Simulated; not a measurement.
# GdAg: single-point calculation

System: GdAg (Pm-3m, 4 atoms in the cell).
Method: DFT PBE+U, scalar-relativistic, plane waves, PAW, Ueff = 7 eV on Gd f, spin-polarised.

It belongs to a series of runs on one base structure; here: coarse mesh, to find the state of the open shells. Figures and captions count atoms from 1; the log counts them from 0 in places.

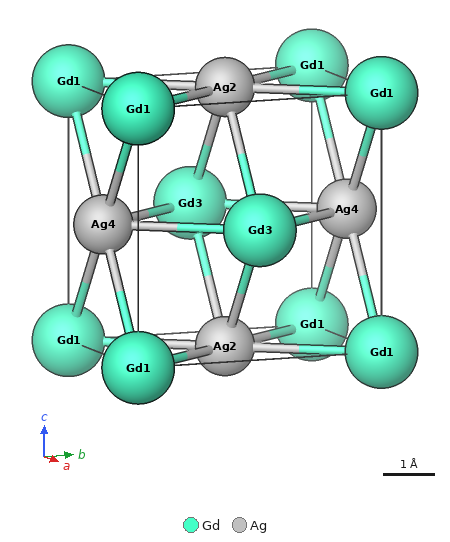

Figure 1. The input geometry (ball-and-stick view of the reduced cell, seen slightly off an axis; atoms are numbered from 1 in the order of the input). An atom can appear more than once, as a periodic image. Near neighbours in the periodic cell (some may lie outside the picture): Gd has 8 Ag at 3.17 Å; Ag has 8 Gd at 3.17 Å.

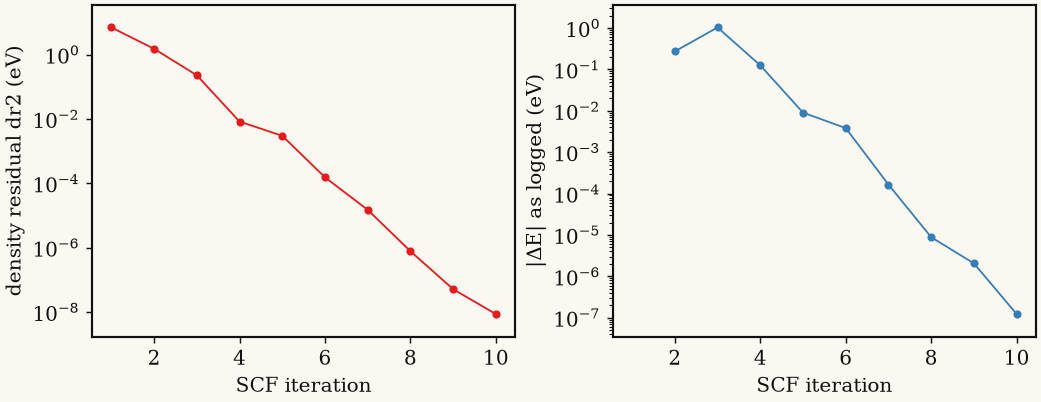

Figure 2. Convergence of the self-consistent field: density residual dr2 and size of the energy change against the SCF iteration. The residual falls at every step.

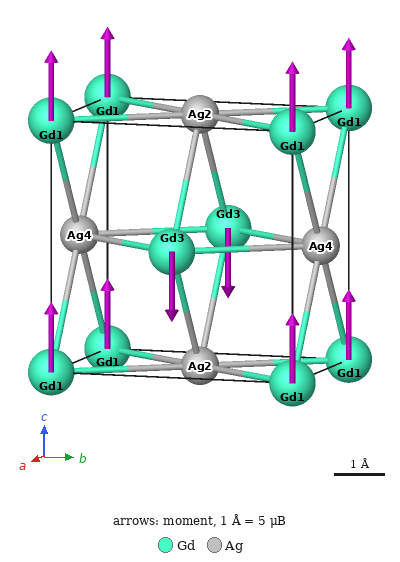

Figure 3. Magnetic moments of the sites as pink arrows (ball-and-stick view of the reduced cell, seen slightly off an axis; atoms are numbered from 1 in the order of the input); small moments hardly show. The run is collinear, so the axis drawn is arbitrary. Site moments: Gd1 (7.23 μB); Gd3 (−7.23 μB). They are counted near the atoms and needn't add up to the moment of the cell.

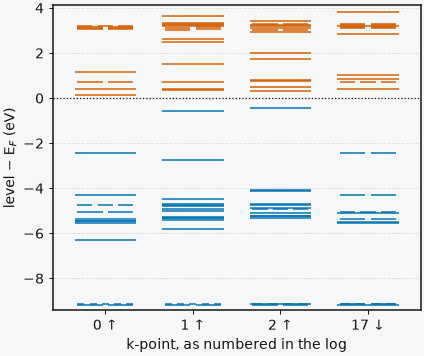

Figure 4. Kohn–Sham levels near the Fermi level (dotted) at the few k-points that the log prints; levels within 0.02 eV of each other stand side by side. The system is metallic on the full mesh.

These pictures come from the run below.

**The input**
```yaml
crystal:
  lattice:
    - [3.6599976112, 0.0, 0.0]
    - [0.0, 3.6599976112, 3.6599976112]
    - [0.0, 0.0, 7.3199952224]
  atoms:
    - { symbol: Gd, position: [0.0, 0.0, 0.0], spin: 7.0 }
    - { symbol: Ag, position: [0.5, 0.5, 0.0] }
    - { symbol: Gd, position: [0.0, 0.0, 0.5], spin: -7.0 }
    - { symbol: Ag, position: [0.5, 0.5, 0.5] }
basis:
  ecutwfc: 420
  ecutrho_ratio: 4
kpoints:
  mp_grid: { grid: [4, 4, 4] }
hamiltonian:
  xc: pbe
  hubbard: { sites: [{ species: Gd, l: f, u_eff: 7.0 }] }
scf:
  occupations: { method: gaussian, width: 0.05 }
output:
  forces: true
  stress: true
  eigenvalues: true
  populations: true
  hubbard: { sites: [{ species: Gd, l: f }] }
magnetization:
  spin_polarized: true
```

Command:
```bash
dft run input.yaml --threads 4 --pin off --max-ram 9216MiB --backend cpu --events-out ev --progress --plain --runs-dir out
```

**The program's output**
```
Gd: projections on atomic orbitals take those of the free atom [Kr 4d10] 4f7 5s2 5p6 5d1 6s2, of charge +0.00 (hamiltonian.pseudopotentials.projection_atoms); the dataset's partial waves leave at most 2.5e-4 of an orbital's norm unspanned inside its sphere
Ag: projections on atomic orbitals take those of the free atom [Ar 3d10] 4s2 4p6 4d10 5s1, of charge +0.00 (hamiltonian.pseudopotentials.projection_atoms); the dataset's partial waves leave at most 1.2e-5 of an orbital's norm unspanned inside its sphere
Engine: dft, aarch64-unknown-linux-gnu
Pseudopotentials: kind: paw
Pseudopotential: Gd, paw, valence charge 18, recommended cutoff 420 eV (normal), Gd.paw
Pseudopotential: Ag, paw, valence charge 19, recommended cutoff 420 eV (normal), Ag.paw
Functional definition: PBE
  parameter kappa = 0.804
  parameter beta = 0.06672455060314922
  exchange = pbe_x(kappa = kappa, mu = beta*pi^2/3)
  correlation = pbe_c(beta = beta)
Crystal: 4 atoms, lattice volume = 98.056 Å³
Basis set: ecut = 420 eV, 1901 PW (Γ), exchange–correlation on 50×72×100 points (8 copies of the dense FFT grid, shifted against one another)
Bands: 53, of which v1, the nominal top of the filled ones, is band 37 counted from 1 (36 counted from 0)
Symmetry: 16 space group operations
Space group: P4/mmm (ITA 123), of the structure as read, at distance tolerance 4.6e-5 Å
Magnetic group: BNS 123.349 (UNI 1009), of the structure as read, at distance tolerance 4.6e-5 Å
k-points: 18 of 64
Non-local potential: Gd, projectors of the file, l = 0: 3, l = 1: 2, l = 2: 2, l = 3: 3
Non-local potential: Ag, projectors of the file, l = 0: 3, l = 1: 2, l = 2: 2, l = 3: 1
PAW form: soft (Blöchl's): semilocal exchange-correlation on the pseudo side does not see the compensation charge
PAW one-centre angular grid: Gd, 590 points (default); XC on 64 Gauss nodes
PAW one-centre angular grid: Ag, 590 points (default); XC on 64 Gauss nodes
Initial density: superposition of atomic densities (chi_scale 0.1, normalization cell)
Starting moments: Σ|m| = 14 μB on 2 of 4 sites
Starting magnetic order: antiferromagnet; a translation exchanges its spin sublattices: spin-degenerate at every k-point
Initial wavefunctions: pseudopotential atomic-orbital guess
Functional: x = pbe(κ = 0.804, μ = 0.2195149727645171), c = pbe(β = 0.06672455060314922)
SCF iter   1: F=—  HF=-33845.622348 eV  |F-HF|=—  |Δ(HF+E_count)|=         —  Δρ=4.87e-2 (↑4.87e-2 ↓4.87e-2)  dr2=6.95e0  dr2_m=6.70e-1  M=0.000 μB ∫|m|=14.647 μB  β_m=0.30  ethr=3.10e-3  ⟨swp⟩=5.0  Hψ=2953  notcnv=0  defer=16
Mixer restart at iter 1: flushing history
preconditioner: auto → Resta (q_TF=auto, 2.603 Å⁻¹)  ε∞=7.1  [insulator: Δε(μ)=0.067 eV  Ē_g=11.166 eV  σ=0.050 eV  W_gap=0.65  n_scr=30 (ndim 8)  ℏωp=27.6 eV  f_vac=0.000  D(μ)=5.18/eV (n_scr^D=46)  ε∞_Penn≈7.1]
spin=Collinear: Resta preconditioning applied to the charge; magnetization (m = ρ↑ − ρ↓) channel mixes plain (no charge-response kernel on spin).
SCF iter   2: F=—  HF=-33845.350307 eV  |F-HF|=—  |Δ(HF+E_count)|=   2.72e-1  Δρ=2.97e-2 (↑2.97e-2 ↓2.97e-2)  dr2=1.51e0  dr2_m=4.61e-1  M=0.000 μB ∫|m|=14.739 μB  β_m=0.49  ethr=3.10e-3  ⟨swp⟩=2.1  Hψ=1467  notcnv=0  defer=191
SCF iter   3: F=—  HF=-33846.378142 eV  |F-HF|=—  |Δ(HF+E_count)|=    1.03e0  Δρ=1.25e-2 (↑1.25e-2 ↓1.25e-2)  dr2=2.27e-1  dr2_m=9.33e-2  M=0.000 μB ∫|m|=14.875 μB  β_m=0.65  ethr=2.04e-3  ⟨swp⟩=2.9  Hψ=1600  notcnv=0  defer=191
SCF iter   4: F=—  HF=-33846.503434 eV  |F-HF|=—  |Δ(HF+E_count)|=   1.25e-1  Δρ=2.60e-3 (↑2.60e-3 ↓2.60e-3)  dr2=8.26e-3  dr2_m=4.71e-3  M=0.000 μB ∫|m|=14.952 μB  β_m=0.56  ethr=3.07e-4  ⟨swp⟩=3.0  Hψ=1788  notcnv=0  defer=190
SCF iter   5: F=—  HF=-33846.512463 eV  |F-HF|=—  |Δ(HF+E_count)|=   9.03e-3  Δρ=9.77e-4 (↑9.77e-4 ↓9.77e-4)  dr2=2.98e-3  dr2_m=2.10e-4  M=0.000 μB ∫|m|=14.958 μB  β_m=0.78  ethr=1.12e-5  ⟨swp⟩=2.1  Hψ=1579  notcnv=0  defer=190
SCF iter   6: F=—  HF=-33846.516280 eV  |F-HF|=—  |Δ(HF+E_count)|=   3.82e-3  Δρ=2.86e-4 (↑2.86e-4 ↓2.86e-4)  dr2=1.53e-4  dr2_m=4.34e-5  M=0.000 μB ∫|m|=14.979 μB  β_m=0.89  ethr=4.03e-6  ⟨swp⟩=2.0  Hψ=1523  notcnv=0  defer=190
SCF iter   7: F=—  HF=-33846.516445 eV  |F-HF|=—  |Δ(HF+E_count)|=   1.65e-4  Δρ=8.78e-5 (↑8.78e-5 ↓8.78e-5)  dr2=1.49e-5  dr2_m=3.15e-6  M=0.000 μB ∫|m|=14.987 μB  β_m=0.87  ethr=2.06e-7  ⟨swp⟩=2.0  Hψ=1632  notcnv=0  defer=190
SCF iter   8: F=—  HF=-33846.516454 eV  |F-HF|=—  |Δ(HF+E_count)|=   8.85e-6  Δρ=2.37e-5 (↑2.37e-5 ↓2.37e-5)  dr2=7.71e-7  dr2_m=3.22e-7  M=0.000 μB ∫|m|=14.988 μB  β_m=0.94  ethr=2.02e-8  ⟨swp⟩=2.0  Hψ=1539  notcnv=0  defer=190
SCF iter   9: F=—  HF=-33846.516456 eV  |F-HF|=—  |Δ(HF+E_count)|=   2.06e-6  Δρ=5.94e-6 (↑5.94e-6 ↓5.94e-6)  dr2=5.08e-8  dr2_m=2.17e-8  M=0.000 μB ∫|m|=14.989 μB  β_m=0.97  ethr=1.04e-9  ⟨swp⟩=2.3  Hψ=1503  notcnv=0  defer=190
SCF iter  10: F=-33846.516456 eV  HF=-33846.516456 eV  |F-HF|=2.38e-9  |Δ(HF+E_count)|=   1.23e-7  Δρ=2.05e-6 (↑2.05e-6 ↓2.05e-6)  dr2=8.59e-9  dr2_m=1.89e-9  M=0.000 μB ∫|m|=14.990 μB  ethr=6.86e-11  ⟨swp⟩=10.6  Hψ=5554  notcnv=0
SCF 1 converged in 10 iterations: F = -33846.516456 eV  dr2 = 8.59e-9
  greatest PAW one-centre occupation: 1.001 electrons in one spin orbital (limit 2), on the Ag atom at site 3 (counted from 0), in its partial waves of l = 0
WARN: an SCF from ferromagnetic starting moments (-7.00, 0.00, -7.00, 0.00 Bohr magnetons, atom by atom) was not made, by what the run has read of turns of its moments that order reads lower: the deck asks for what bars it, or types moments that do (magnetization.spin_polarized, in the input reference, names some of the keys), or the run goes by scf.lower_state_search: light, the default, which as a rule tries one only behind a close that has lost an order of both signs, or on which an open d or half-filled 4f shell of a PAW file has lost a moment that was set nearer to Hund's than to what is left; or, under a Hubbard U, one that names an f shell that the input leaves bare beside given moments, or a larger moment for a shell of low spin that is given one. standard, with a start from the atoms, tries one behind each close (in a relaxation, ahead of its steps or at their end). To set out from that order, type those moments (crystal.atoms[].spin; where shells were raised to Hund's moment, beside crystal.symmetry.detect: false) under scf.lower_state_search: light. The bands of the close that named these starting moments, or of the one ahead of a search that led to it (under cold or Methfessel-Paxton smearing those of the Gaussian ahead of it) read a cost of -17.22 meV for the turn to them, carried on from a small turn
SCF converged after 10 iterations
Magnetization: 0.0000 μB (37.0000 up, 37.0000 down)
Absolute magnetization: 14.9989 μB (∫|ρ↑−ρ↓|, with the PAW one-centre terms)
Spin contamination: 7.2252 ħ² per cell (⟨S²⟩ above its minimum at these occupations)
Per-site moments (μB) at R_I (Å): [(7.225945776303149, 1.307480999999444), (-3.0741966770837153e-16, 1.307480999999444), (-7.225945776303149, 1.307480999999444), (3.0741966770837153e-16, 1.307480999999444)]
Free energy (F): -33846.516456 eV
Harris-Foulkes:  -33846.516456 eV  (|F-HF|=2.38e-9)
Internal energy: -33846.510969 eV  (E = F + TS)
E sigma→0 (E₀):  -33846.513713 eV
Entropy (-TS):   -0.005487 eV (-1.372 meV/atom)
Fermi energy:    14.683987 eV
--- Per-component energies (eV) ---
  E_band       = -640.880411
  E_kinetic    = 1862.988682
  E_local      = -9011.253006  (includes V_loc(G=0)·N_el)
  E_nonlocal   = 725.539226
  E_hartree    = 3915.785339
  E_xc         = -839.450349
  E_vxc        = -979.646055  (∫ρ·V_xc dr)
  E_hubbard    = 0.094857  (on-site DFT+U / exact-exchange correction)
  E_vhub       = -48.873569  (the Hubbard potential's part of the band-sum identity)
  E_paw        = -20695.574034  (= ΣΔE_a)
  E_vpaw       = -1021.214584  (= ΣTr[D̂ρ^β])
  E_aug_tail   = 0.000609  (compensation charges beyond the density's cutoff)
  E_ewald      = -9804.642294
  E_smearing   = -0.005487  (= −TS)
  E_closure    = -0.000000  (closes the sum)
  Σ components = -33846.516456   (vs F -33846.516456, Δ=0.00e0)
--- Forces (eV/Å), atoms counted from 1 ---
  atom   1  Gd     0.00000000     0.00000000     0.00000000
  atom   2  Ag     0.00000000     0.00000000     0.00000000
  atom   3  Gd    -0.00000000    -0.00000000     0.00000000
  atom   4  Ag     0.00000000     0.00000000    -0.00000000
  max |Σ_I F_I| component: 1.20e-29 eV/Å
--- Stress (GPa, compression-positive) ---
       -0.313785      -0.000000      -0.000000
       -0.000000       1.643360      -0.000000
        0.000000      -0.000000       1.643360
  P = ⅓ Tr σ = 0.9910 GPa (9.910 kbar)
--- Band table (eV; the first three rows and the last of 36) ---
  k-point 0 ↑: bands = ["-77.8364", "-77.8361", "-41.2915", "-41.2910", "-41.2877", "-41.2877", "-41.2839", "-41.2839", "-31.2320", "-28.0530", "-8.5937", "-8.5937", "-8.4400", "-6.2327", "-6.2327", "-6.0158", "5.5207", "5.5207", "5.5549", "5.5549", "5.5627", "5.5652", "5.5680", "8.4100", "9.1554", "9.2142", "9.2471", "9.3113", "9.6248", "9.6248", "9.9518", "9.9518", "9.9538", "10.3758", "12.2556", "14.8171", "15.0723", "15.3915", "15.3915", "15.8230", "17.7541", "17.7541", "17.7804", "17.7804", "17.8517", "17.8574", "17.8755", "17.8758", "17.8758", "19.1046", "19.3991", "19.3991", "20.3317"]
  k-point 1 ↑: bands = ["-77.8363", "-77.8362", "-41.2915", "-41.2910", "-41.2872", "-41.2872", "-41.2844", "-41.2844", "-31.2317", "-28.0529", "-8.5971", "-8.5899", "-8.4408", "-6.2510", "-6.2395", "-6.0176", "5.5153", "5.5203", "5.5504", "5.5545", "5.5608", "5.5619", "5.5675", "8.8704", "9.2794", "9.3533", "9.3759", "9.4123", "9.6741", "9.7548", "9.9069", "9.9450", "9.9916", "10.1935", "11.9439", "14.1158", "15.0432", "15.1080", "15.4199", "16.2140", "17.1546", "17.3022", "17.7237", "17.7325", "17.8193", "17.8276", "17.8743", "17.9326", "17.9865", "18.0299", "18.3361", "19.2245", "20.2100"]
  k-point 2 ↑: bands = ["-77.8363", "-77.8362", "-41.2913", "-41.2912", "-41.2864", "-41.2864", "-41.2853", "-41.2852", "-31.2314", "-28.0528", "-8.6005", "-8.5861", "-8.4416", "-6.2693", "-6.2463", "-6.0194", "5.5098", "5.5199", "5.5461", "5.5540", "5.5560", "5.5611", "5.5674", "9.3576", "9.4373", "9.4584", "9.6069", "9.7703", "9.7745", "9.7795", "9.8106", "9.9489", "9.9757", "10.5520", "10.5935", "14.2614", "15.0189", "15.1605", "15.4246", "15.5117", "16.4330", "16.6722", "17.6357", "17.6953", "17.7091", "17.8091", "17.8736", "17.9222", "17.9545", "17.9724", "18.0934", "19.0357", "20.2630"]
  k-point 17 ↓: bands = ["-77.8361", "-77.8361", "-41.2952", "-41.2952", "-41.2881", "-41.2871", "-41.2841", "-41.2827", "-31.2151", "-28.0319", "-8.7533", "-8.5695", "-8.5695", "-6.3948", "-6.1919", "-6.1919", "5.5110", "5.5423", "5.5512", "5.5535", "5.5535", "5.5687", "5.5687", "9.1474", "9.1974", "9.3062", "9.3062", "9.6045", "9.6332", "9.6332", "9.6472", "10.3714", "10.3714", "12.2553", "12.2553", "15.0811", "15.3842", "15.3979", "15.3979", "15.5431", "15.7253", "17.5249", "17.7853", "17.8015", "17.8539", "17.8539", "17.9041", "17.9461", "17.9461", "17.9917", "17.9917", "18.5174", "19.8857"]
Occupation matrices written to [file]
--- Löwdin populations: 4 sites ---
  site symbol       q [e]    m [muB]
     0     Gd     18.1769     7.5199
     1     Ag     18.6573     0.0000
     2     Gd     18.1769    -7.5199
     3     Ag     18.6573     0.0000
  spilling = 0.004479 (of n_electrons = 74.000000)
--- Occupation matrices: 2 shells (run DFT+U table (all-electron-ortho-atomic); ε = 9.96e-4) ---
  Gd0 f_4F: site group Oh (m-3m); on the run's cell D4h (4/mmm)
  Gd0 f_4F up     Tr n = 6.9977  λ = 1.000 1.000 1.000 1.000 1.000 1.000 1.000  [7× z3 0.14 (T1u 0.43) T1u(0.43)/Eu(0.57)]
  Gd0 f_4F dn     Tr n = 0.0113  λ = 0.001 0.001 0.001 0.002 0.002 0.002 0.002  [7× z3 0.14 (T1u 0.43) T1u(0.43)/Eu(0.57)]
  Gd2 f_4F: site group Oh (m-3m); on the run's cell D4h (4/mmm)
  Gd2 f_4F up     Tr n = 0.0113  λ = 0.001 0.001 0.001 0.002 0.002 0.002 0.002  [7× z3 0.14 (T1u 0.43) T1u(0.43)/Eu(0.57)]
  Gd2 f_4F dn     Tr n = 6.9977  λ = 1.000 1.000 1.000 1.000 1.000 1.000 1.000  [7× z3 0.14 (T1u 0.43) T1u(0.43)/Eu(0.57)]
  Tr n, λ and their labels are of the run-group-symmetrised matrices; stabiliser: 32 of 64 elements of G0×{1,Θ} (closed), max defect 3.3e-15 at τ = 2.1e-4
```

**File populations.tsv**
```
# site	symbol	l	j	q_up	q_dn
# orbitals = lowdin
# n_electrons = 74.000000
# spilling = 0.004479
# projection_atom_Gd: [Kr 4d10] 4f7 5s2 5p6 5d1 6s2
# projection_atom_Ag: [Ar 3d10] 4s2 4p6 4d10 5s1
0	Gd	0_5S	-	0.985039	0.987546
0	Gd	0_6S	-	0.442652	0.392822
0	Gd	1_5P	-	2.991029	2.985921
0	Gd	2_5D	-	1.431350	0.948648
0	Gd	3_4F	-	6.998332	0.013600
1	Ag	0_4S	-	0.989985	0.989985
1	Ag	0_5S	-	0.483014	0.483014
1	Ag	1_4P	-	2.995008	2.995008
1	Ag	2_4D	-	4.860666	4.860666
2	Gd	0_5S	-	0.987546	0.985039
2	Gd	0_6S	-	0.392822	0.442652
2	Gd	1_5P	-	2.985921	2.991029
2	Gd	2_5D	-	0.948648	1.431350
2	Gd	3_4F	-	0.013600	6.998332
3	Ag	0_4S	-	0.989985	0.989985
3	Ag	0_5S	-	0.483014	0.483014
3	Ag	1_4P	-	2.995008	2.995008
3	Ag	2_4D	-	4.860666	4.860666
```

**Summary**

```tsv
quantity	value
outcome	converged
space group (tolerance 0.01 Å)	Pm-3m (221)
electrons treated	74
free energy	−33846.5165 eV
Fermi energy	14.684 eV
gap on the k-point mesh	none (metallic)
net moment of the cell	0.00 μB
integrated absolute moment	15.00 μB
pressure	0.99 GPa
largest force (length of the vector)	under 0.001 eV/Å
hardware	4 threads of Arm Neoverse V2, 24 GiB of memory available, shared host
wall time	3.6 s (CPU time 12 s)
peak memory	0.61 GiB
```

The electronic state found may not be the lowest one. The program warns: another magnetic order may lie lower. DFT+U on an f shell has many self-consistent states, and spin–orbit coupling is left out here.
